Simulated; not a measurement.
# Structure of BAs

BAs, hexagonal, space group P6₃/mmc (No. 194), a = 3.267 Å and c = 5.436 Å. The picture shows the structure after relaxing cell and atoms with PBE.

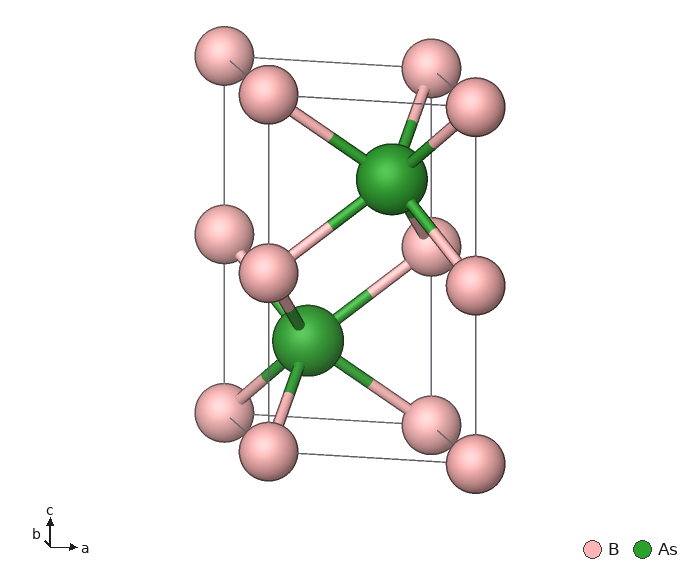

Thin lines mark the conventional cell.

Around each B lie six As, at the corners of an octahedron, 2.32 Å away. Each As has six B neighbours, 2.32 Å away, at the corners of a trigonal prism. Taken together, the bonds run through the whole crystal in three dimensions.

The conventional cell holds 2 formula units in 50.2 Å³, which makes a density of 5.67 g/cm³. The structure was constructed for the calculation and doesn't come from an experiment.

Run time: 7.8 s on 4 threads of Arm Neoverse V1, shared host (cell relaxation, PBE, BAs, 4 atoms, k-mesh 15×15×8, cutoff 420 eV).
